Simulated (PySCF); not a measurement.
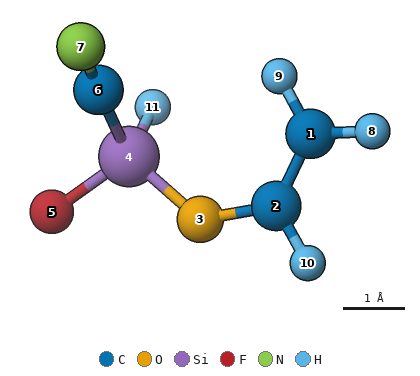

Fig. 1: The structure as given in the input (ball-and-stick view, seen at a tilt; atoms are numbered from 1 in the order of the input).

C3H4FNOSi: core-level calculation

The run: core-level calculation of C3H4FNOSi. Method and program: delta-SCF UKS SCAN, pcX-1 on the ionised atom, pcseg-1 elsewhere, spin-free X2C (PySCF 2.14.0).

Figures and captions count atoms from 1; the log counts them from 0 in places.

The program's output
```
ground state, core basis on atom 0 (C), 132 functions
  cycle   1  E = -636.50921082  |g| = 7.86e-01
  cycle   2  E = -636.16674025  |g| = 1.52e+00
  cycle   3  E = -636.60072844  |g| = 3.71e-01
  cycle   4  E = -636.63055320  |g| = 1.14e-01
  cycle   5  E = -636.63315967  |g| = 3.78e-02
  cycle   6  E = -636.63344014  |g| = 1.62e-02
  cycle   7  E = -636.63350323  |g| = 5.78e-03
  cycle   8  E = -636.63350932  |g| = 1.29e-03
  cycle   9  E = -636.63351214  |g| = 6.12e-04
  cycle  10  E = -636.63351195  |g| = 1.69e-04
  E(ground) = -636.67233063 Eh
hole in C 1s of atom 0
[... 141 cycles left out ...]
  cycle   7  E = -621.70534883  |g| = 9.16e-02
  cycle   8  E = -621.71048490  |g| = 5.20e-02
  cycle   9  E = -621.71238004  |g| = 2.02e-02
  cycle  10  E = -621.71257158  |g| = 8.37e-03
  cycle  11  E = -621.71262980  |g| = 4.04e-03
  cycle  12  E = -621.71264468  |g| = 2.55e-03
  cycle  13  E = -621.71264884  |g| = 1.01e-03
  cycle  14  E = -621.71265004  |g| = 9.91e-04
  cycle  15  E = -621.71265161  |g| = 7.27e-04
  cycle  16  E = -621.71265169  |g| = 4.00e-04
  E(ion) = -621.74949453 Eh   <S^2> = 0.8527   hole on atom = 1.000   binding energy = 406.057 eV
```

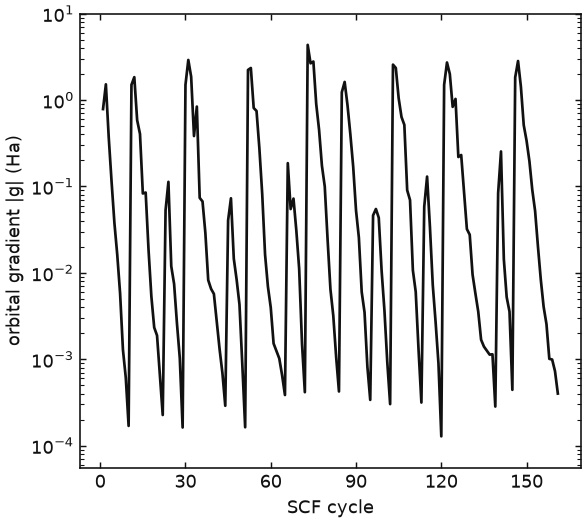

Fig. 2: Convergence of the self-consistent field: orbital gradient |g| against the SCF cycle. All cycles printed in the log are drawn one after another.

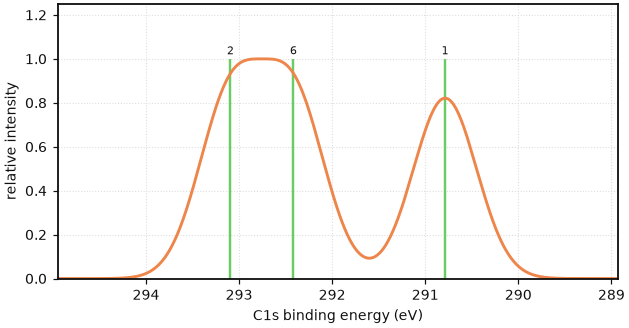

Fig. 3: C1s binding energies by ΔSCF of the atoms computed, labelled by atom number, with a Gaussian envelope of 0.8 eV full width. They run from 290.79 eV (atom 1) to 293.09 eV (atom 2).

This output came from the following input.

The input
```
{"job": {"kind": "xps", "basis": "pcX-1"}, "charge": 0, "multiplicity": 1}
C      1.662748     0.306756     0.566674
C      1.380539    -0.487962    -0.464572
O      0.159702    -0.672830    -1.026383
Si    -1.304105     0.000831    -0.704776
F     -2.354086    -0.719222    -1.680349
C     -1.803700    -0.412205     1.029782
N     -2.102422    -0.640286     2.126231
H      2.690061     0.365296     0.927637
H      0.906575     0.900739     1.088268
H      2.144293    -1.087793    -0.967666
H     -1.341380     1.460639    -0.910074
```

The first line tells a small driver script what to run in PySCF; the rest is the geometry in Å.

Run as:
```bash
OMP_NUM_THREADS=1 python <driver script> task.json out
```

Key numbers

| quantity | value |
| --- | --- |
| outcome | converged |
| hardware | 1 CPU thread, shared host |
| wall time | 52 s |
| peak memory | 0.54 GiB |

Remarks

The core-hole state is spin-contaminated.

Hardware: one thread of Arm Neoverse V1. The machine was shared with other jobs.
